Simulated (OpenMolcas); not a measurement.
**C4H10OS (SMILES CCS(=O)CC): a chain of runs**

We compute a series of 9 runs (HF/ANO-RCC-MB, CASSCF(6,5)/ANO-RCC-VDZ, DMRG(6,5)/ANO-RCC-VDZ) of C4H10OS. The setting varied is the bond dimension. 

The results are computed with OpenMolcas 26.06.

## Step 1: Starting point

The species is C4H10OS (16 atoms), meant as a singlet with charge 0. As SMILES, `CCS(=O)CC`. Geometry: relaxed at GFN2-xTB. This is one conformer, not always the lowest.

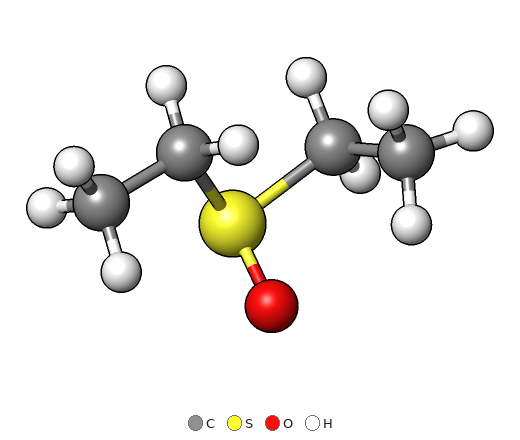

Viewed from a chosen angle; carbon grey, sulfur yellow, oxygen red, hydrogen white.

## Step 2: The energy at HF/ANO-RCC-MB (DKH2) (run 1)

step1.inp reads:

```
>>> EXPORT MOLCAS_PRINT=2

&GATEWAY
  Coord
  16
  bohr
  C     -0.25694606     0.41564526     4.09573571
  C      0.94408827    -1.73463630     2.64641026
  S     -0.59626528    -2.18303052    -0.49820740
  O     -3.28285112    -1.65891498    -0.09331468
  C      0.71218108     0.71218108    -2.00286403
  C     -0.36454707     0.91060233    -4.64921760
  H      0.10325464     0.23636694     6.11082627
  H      0.45466811     2.24042150     3.47276860
  H     -2.29297478     0.35642124     3.78714343
  H      0.64496353    -3.52462268     3.61916568
  H      2.95411436    -1.47940989     2.30758237
  H      2.75824425     0.51135989    -2.01887001
  H      0.15535438     2.32770795    -0.86226313
  H      0.23175601     2.65746516    -5.55594598
  H      0.25286425    -0.67415979    -5.80357570
  H     -2.41790458     0.88660281    -4.55537380
  Basis
  ANO-RCC-MB
  Group
  NoSym

&SEWARD

&SCF
  PrOrbitals
  0
```

Started as:

```sh
export MOLCAS_MEM=1860
pymolcas step1.inp > step1.log
```

The log of the run:

```text
--- Start Module: gateway ---
[...]
--- Stop Module: gateway /rc=_RC_ALL_IS_WELL_ ---
--- Start Module: seward ---
[...]
      Basis functions           44
--- Stop Module: seward /rc=_RC_ALL_IS_WELL_ ---
[...]
--- Start Module: scf ---
[...]
       Convergence after  12 Iterations
[...]
::    Total SCF energy                               -630.3675881617
[...]
      Total spin, S                                     0.0000000000
[...]
      Total electronic charge=   58.000000
      Total            charge=   -0.000000
[...]
      Dipole Moment (debye):
      Origin of the operator (angstrom)=   -0.2809   -0.4447   -0.0790
                   X=  3.9075E+00               Y=  8.9765E-01               Z=  1.9289E-01           Total=  4.0139E+00
      Quadrupole Moment (debye*angstrom):
[...]
--- Stop Module: scf /rc=_RC_ALL_IS_WELL_ ---
[...]
```

Wall time 12 s (1 thread of Intel Xeon Platinum 8259CL at 2.50GHz (Skylake/Cascade Lake), shared host); peak memory 0.42 GiB.

## Step 3: The energy at CASSCF(6,5)/ANO-RCC-VDZ (DKH2, RICD fitting) (run 2)

step2.inp reads:

```
* C4H10OS CASSCF
>>> EXPORT MOLCAS_PRINT=2

&GATEWAY
 Coord
 16
 bohr
 C     -0.25694606     0.41564526     4.09573571
 C      0.94408827    -1.73463630     2.64641026
 S     -0.59626528    -2.18303052    -0.49820740
 O     -3.28285112    -1.65891498    -0.09331468
 C      0.71218108     0.71218108    -2.00286403
 C     -0.36454707     0.91060233    -4.64921760
 H      0.10325464     0.23636694     6.11082627
 H      0.45466811     2.24042150     3.47276860
 H     -2.29297478     0.35642124     3.78714343
 H      0.64496353    -3.52462268     3.61916568
 H      2.95411436    -1.47940989     2.30758237
 H      2.75824425     0.51135989    -2.01887001
 H      0.15535438     2.32770795    -0.86226313
 H      0.23175601     2.65746516    -5.55594598
 H      0.25286425    -0.67415979    -5.80357570
 H     -2.41790458     0.88660281    -4.55537380
 Basis
 ANO-RCC-MB
 Group
 NoSym

&SEWARD

&RASSCF
 FileOrb
 $CurrDir/step1.ScfOrb
 Spin
 1
 Nactel
 6 0 0
 Inactive
 26
 Ras2
 5
 OrbListing
 Nothing
>>> COPY $Project.RunFile RUNFIL1
>>> COPY $Project.RasOrb INPORB

&GATEWAY
 Coord
 16
 bohr
 C     -0.25694606     0.41564526     4.09573571
 C      0.94408827    -1.73463630     2.64641026
 S     -0.59626528    -2.18303052    -0.49820740
 O     -3.28285112    -1.65891498    -0.09331468
 C      0.71218108     0.71218108    -2.00286403
 C     -0.36454707     0.91060233    -4.64921760
 H      0.10325464     0.23636694     6.11082627
 H      0.45466811     2.24042150     3.47276860
 H     -2.29297478     0.35642124     3.78714343
 H      0.64496353    -3.52462268     3.61916568
 H      2.95411436    -1.47940989     2.30758237
 H      2.75824425     0.51135989    -2.01887001
 H      0.15535438     2.32770795    -0.86226313
 H      0.23175601     2.65746516    -5.55594598
 H      0.25286425    -0.67415979    -5.80357570
 H     -2.41790458     0.88660281    -4.55537380
 Basis
 ANO-RCC-VDZ
 Group
 NoSym
 RICD

&SEWARD
>>> COPY $Project.RunFile RUNFIL2

&EXPBAS

&RASSCF
 FileOrb
 $Project.ExpOrb
 Spin
 1
 Nactel
 6 0 0
 Inactive
 26
 Ras2
 5
 OrbListing
 Nothing
 OrbAppear
 Compact
```

Started as:

```sh
export MOLCAS_MEM=1860
pymolcas step2.inp > step2.log
```

The log of the run:

```text
--- Start Module: gateway ---
[...]
--- Stop Module: gateway /rc=_RC_ALL_IS_WELL_ ---
[...]
      Basis functions           44
[...]
      Number of active orbitals                  5
[...]
      Spin quantum number                      0.0
[...]
      Active orbitals                            5
[...]
      Number of CSFs                            50
[...]
      Number of root(s) required                 1
[...]
      Convergence after 37 iterations
[...]
      printout of CI-coefficients larger than  0.05 for root  1
      energy=    -630.410990
      conf/sym  11111     Coeff  Weight
             1  22200  -0.97550 0.95160
             3  22020   0.05314 0.00282
             6  22002   0.07836 0.00614
            10  2udud  -0.14152 0.02003
            23  20220   0.09532 0.00909
            26  20202   0.07327 0.00537
      Natural orbitals and occupation numbers for root  1
      sym 1:   1.994187   1.948464   1.959103   0.051650   0.046596
      ************************************************************************************************************************
      *                                                    Final results                                                     *
[...]
::    RASSCF root number  1 Total energy:   -630.41099010
[...]
      Basis functions           78
[...]
--- Start Module: expbas ---
[...]
--- Stop Module: expbas /rc=_RC_ALL_IS_WELL_ ---
--- Start Module: rasscf ---
[...]
      Convergence after 29 iterations
[...]
      Natural orbitals and occupation numbers for root  1
      sym 1:   1.997748   1.963554   1.970912   0.035475   0.032311
      ************************************************************************************************************************
      *                                                    Final results                                                     *
[...]
::    RASSCF root number  1 Total energy:   -630.70445773
[...]
      Total electronic charge=   58.000000
      Total            charge=   -0.000000
[...]
      Dipole Moment (debye):
      Origin of the operator (angstrom)=   -0.2809   -0.4447   -0.0790
                   X=  5.1940E+00               Y=  1.0957E+00               Z=  1.5918E-01           Total=  5.3107E+00
      Quadrupole Moment (debye*angstrom):
[...]
--- Stop Module: rasscf /rc=_RC_ALL_IS_WELL_ ---
[...]
```

It took 23 s on 1 thread of Intel Xeon Platinum 8259CL at 2.50GHz (Skylake/Cascade Lake), shared host; peak memory 0.42 GiB.

## Step 4: A single-point energy at DMRG(6,5)/ANO-RCC-VDZ (DKH2, RICD fitting, bond dimension 2) (run 3)

step3.inp reads:

```
>>> EXPORT MOLCAS_PRINT=2
&GATEWAY
Coord
16
bohr
C     -0.25694606     0.41564526     4.09573571
C      0.94408827    -1.73463630     2.64641026
S     -0.59626528    -2.18303052    -0.49820740
O     -3.28285112    -1.65891498    -0.09331468
C      0.71218108     0.71218108    -2.00286403
C     -0.36454707     0.91060233    -4.64921760
H      0.10325464     0.23636694     6.11082627
H      0.45466811     2.24042150     3.47276860
H     -2.29297478     0.35642124     3.78714343
H      0.64496353    -3.52462268     3.61916568
H      2.95411436    -1.47940989     2.30758237
H      2.75824425     0.51135989    -2.01887001
H      0.15535438     2.32770795    -0.86226313
H      0.23175601     2.65746516    -5.55594598
H      0.25286425    -0.67415979    -5.80357570
H     -2.41790458     0.88660281    -4.55537380
Basis=ANO-RCC-VDZ
Group=NoSym
RICD
&SEWARD
&RASSCF
FileOrb=$CurrDir/step2.RasOrb
Spin=1
Nactel=6 0 0
Inactive=26
Ras2=5
OrbListing=Nothing
OrbAppear=Compact
DMRG
RGInput
nsweeps = 6
max_bond_dimension = 2
EndRG
```

Started as:

```sh
export MOLCAS_MEM=1860
pymolcas step3.inp > step3.log
```

The log of the run:

```text
--- Start Module: gateway ---
[...]
--- Stop Module: gateway /rc=_RC_ALL_IS_WELL_ ---
--- Start Module: seward ---
[...]
      Basis functions           78
--- Stop Module: seward /rc=_RC_ALL_IS_WELL_ ---
[...]
--- Start Module: rasscf ---
[...]
      Number of active orbitals                  5
[...]
      Spin quantum number                      0.0
[...]
      Active orbitals                            5
[...]
      Jacobi-Davidson threshold                   0.100E-10
[...]
      Number of root(s) required                 1
[...]
      Convergence after 11 iterations
[...]
      Natural orbitals and occupation numbers for root  1
      sym 1:   1.998572   1.965882   1.973655   0.031339   0.030530
      ************************************************************************************************************************
      *                                                    Final results                                                     *
[...]
::    RASSCF root number  1 Total energy:   -630.70205820
[...]
      Total electronic charge=   57.999978
      Total            charge=    0.000022
[...]
      Dipole Moment (debye):
      Origin of the operator (angstrom)=   -0.2809   -0.4447   -0.0790
                   X=  5.1829E+00               Y=  1.0997E+00               Z=  1.6242E-01           Total=  5.3008E+00
      Quadrupole Moment (debye*angstrom):
[...]
--- Stop Module: rasscf /rc=_RC_ALL_IS_WELL_ ---
[...]
```

Wall time 12 s (1 thread of Intel Xeon Platinum 8259CL at 2.50GHz (Skylake/Cascade Lake), shared host); peak memory 0.081 GiB.

Runs 4 to 8 aren't shown in full; the table further down has their settings and results.

## Step 5: A single-point energy at DMRG(6,5)/ANO-RCC-VDZ (DKH2, RICD fitting, bond dimension 128) (run 9)

step9.inp reads:

```
&GATEWAY
  COORD
  16
  bohr
  C     -0.25694606     0.41564526     4.09573571
  C      0.94408827    -1.73463630     2.64641026
  S     -0.59626528    -2.18303052    -0.49820740
  O     -3.28285112    -1.65891498    -0.09331468
  C      0.71218108     0.71218108    -2.00286403
  C     -0.36454707     0.91060233    -4.64921760
  H      0.10325464     0.23636694     6.11082627
  H      0.45466811     2.24042150     3.47276860
  H     -2.29297478     0.35642124     3.78714343
  H      0.64496353    -3.52462268     3.61916568
  H      2.95411436    -1.47940989     2.30758237
  H      2.75824425     0.51135989    -2.01887001
  H      0.15535438     2.32770795    -0.86226313
  H      0.23175601     2.65746516    -5.55594598
  H      0.25286425    -0.67415979    -5.80357570
  H     -2.41790458     0.88660281    -4.55537380
  BASIS = ANO-RCC-VDZ
  GROUP = NoSym
  RICD

&SEWARD

&RASSCF
  FILEORB = $CurrDir/step2.RasOrb
  SPIN = 1
  NACTEL = 6 0 0
  INACTIVE = 26
  RAS2 = 5
  ORBLISTING = Nothing
  ORBAPPEAR = Compact
  DMRG
  RGINPUT
  nsweeps = 6
  max_bond_dimension = 128
  EndRG
```

Started as:

```sh
export MOLCAS_MEM=1860
pymolcas step9.inp > step9.log
```

The log of the run:

```text
--- Start Module: gateway ---
[...]
--- Stop Module: gateway /rc=_RC_ALL_IS_WELL_ ---
--- Start Module: seward ---
[...]
      Basis functions           78
--- Stop Module: seward /rc=_RC_ALL_IS_WELL_ ---
[...]
--- Start Module: rasscf ---
[...]
      Number of active orbitals                  5
[...]
      Spin quantum number                      0.0
[...]
      Active orbitals                            5
[...]
      Jacobi-Davidson threshold                   0.100E-10
[...]
      Number of root(s) required                 1
[...]
      Convergence after  4 iterations
[...]
      Natural orbitals and occupation numbers for root  1
      sym 1:   1.997748   1.963553   1.970912   0.035475   0.032311
      ************************************************************************************************************************
      *                                                    Final results                                                     *
[...]
::    RASSCF root number  1 Total energy:   -630.70445773
[...]
      Total electronic charge=   58.000000
      Total            charge=   -0.000000
[...]
      Dipole Moment (debye):
      Origin of the operator (angstrom)=   -0.2809   -0.4447   -0.0790
                   X=  5.1940E+00               Y=  1.0957E+00               Z=  1.5916E-01           Total=  5.3107E+00
      Quadrupole Moment (debye*angstrom):
[...]
--- Stop Module: rasscf /rc=_RC_ALL_IS_WELL_ ---
[...]
```

Wall time 8.7 s (1 thread of Intel Xeon Platinum 8259CL at 2.50GHz (Skylake/Cascade Lake), shared host); peak memory 0.081 GiB.

## Step 6: The series

```csv
run,level,bond dimension,integral approximation,energy (Eh),dipole moment (D) of the reference,wall time
1,HF/ANO-RCC-MB (DKH2),–,none,-630.367588,4.01,12 s
2,"CASSCF(6,5)/ANO-RCC-VDZ (DKH2, RICD fitting)",–,RICD,-630.704458,5.31,23 s
3,"DMRG(6,5)/ANO-RCC-VDZ (DKH2, RICD fitting, bond dimension 2)",2,RICD,-630.702058,5.30,12 s
4,"DMRG(6,5)/ANO-RCC-VDZ (DKH2, RICD fitting, bond dimension 4)",4,RICD,-630.704210,5.31,10 s
5,"DMRG(6,5)/ANO-RCC-VDZ (DKH2, RICD fitting, bond dimension 8)",8,RICD,-630.704457,5.31,9 s
6,"DMRG(6,5)/ANO-RCC-VDZ (DKH2, RICD fitting, bond dimension 16)",16,RICD,-630.704458,5.31,9.6 s
7,"DMRG(6,5)/ANO-RCC-VDZ (DKH2, RICD fitting, bond dimension 32)",32,RICD,-630.704458,5.31,8.7 s
8,"DMRG(6,5)/ANO-RCC-VDZ (DKH2, RICD fitting, bond dimension 64)",64,RICD,-630.704458,5.31,8.7 s
9,"DMRG(6,5)/ANO-RCC-VDZ (DKH2, RICD fitting, bond dimension 128)",128,RICD,-630.704458,5.31,8.7 s
```

Convergence of the total energy of singlet C4H10OS with the bond dimension, against the last point:

```csv
bond dimension,from the last (mEh),wall time
2,+2.400,12 s
4,+0.248,10 s
8,+0.001,9 s
16,+0.000,9.6 s
32,+0.000,8.7 s
64,+0.000,8.7 s
128,+0.000,8.7 s
```

Convergence of the dipole moment (CASSCF density) of singlet C4H10OS with the bond dimension, against the last point:

```csv
bond dimension,from the last (D),wall time
2,-0.0099,12 s
4,-0.0017,10 s
8,-0.0003,9 s
16,+0.0000,9.6 s
32,+0.0000,8.7 s
64,+0.0000,8.7 s
128,+0.0000,8.7 s
```

## Step 7: Outcome

```
                                                    quantity          value
                  run 9, DMRG(6,5)/ANO-RCC-VDZ: total energy  -630.70446 Eh
run 9, DMRG(6,5)/ANO-RCC-VDZ: dipole moment (CASSCF density)         5.31 D
```

In words: For the total energy of singlet C4H10OS to stay within 2 mEh of the last point, 4 is the first point of the series from which all later ones do (10 s against 8.7 s). For the total energy of singlet C4H10OS to stay within 0.5 mEh of the last point, 4 is the first point of the series from which all later ones do (10 s against 8.7 s). For the dipole moment (CASSCF density) of singlet C4H10OS to stay within 0.005 D of the last point, 4 is the first point of the series from which all later ones do (10 s against 8.7 s). In run 1 the basis is minimal, so the values are rough. All runs together took 1.7 min, the longest 23 s.
